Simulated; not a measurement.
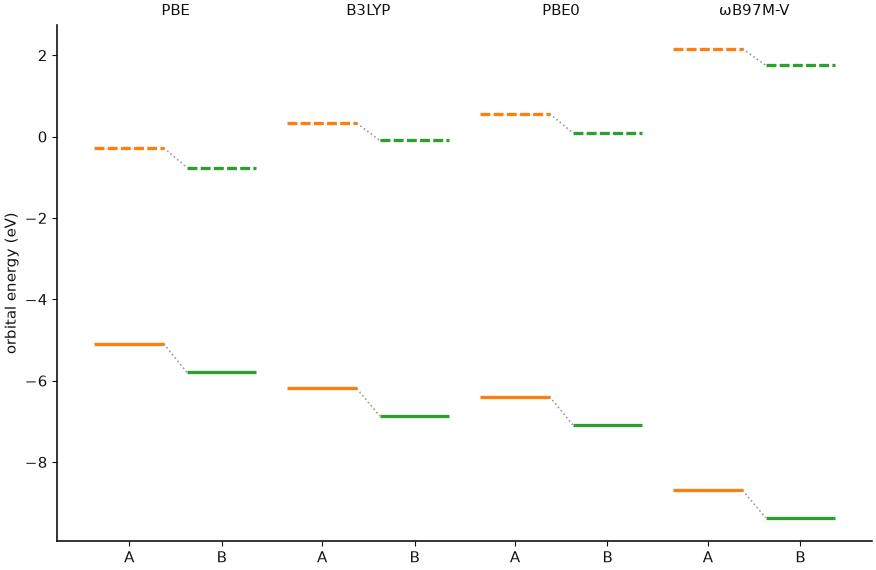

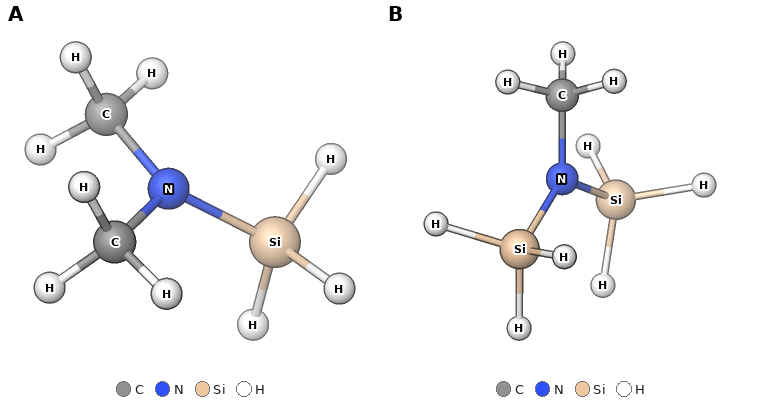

One change: A, C₂H₉NSi (SMILES CN(C)[SiH3]), becomes B, CH₉NSi₂ (SMILES CN([SiH3])[SiH3]). CH₃ on N is replaced by SiH₃. HOMO (solid) and LUMO (dashed) computed in def2-TZVPP at PBE0-D4/def2-TZVP geometries, both minima by their frequencies, gas phase. Empty levels above zero depend strongly on the basis.

Question: What does the change do to HOMO and LUMO?

Answer: PBE: the HOMO falls by 0.70 eV, the LUMO falls by 0.48 eV, and the separation goes from 4.82 to 5.03 eV. B3LYP: the HOMO falls by 0.68 eV, the LUMO falls by 0.42 eV, and the separation goes from 6.52 to 6.78 eV. PBE0: the HOMO falls by 0.69 eV, the LUMO falls by 0.47 eV, and the separation goes from 6.96 to 7.18 eV. ωB97M-V: the HOMO falls by 0.67 eV, the LUMO falls by 0.40 eV, and the separation goes from 10.85 to 11.12 eV.

Question: Do the functionals agree on the effect?

Answer: They agree on the direction for both levels; the HOMO shift lies between −0.70 and −0.67 eV and the LUMO shift between −0.48 and −0.40 eV, while the separations themselves differ by up to 6.1 eV between functionals.
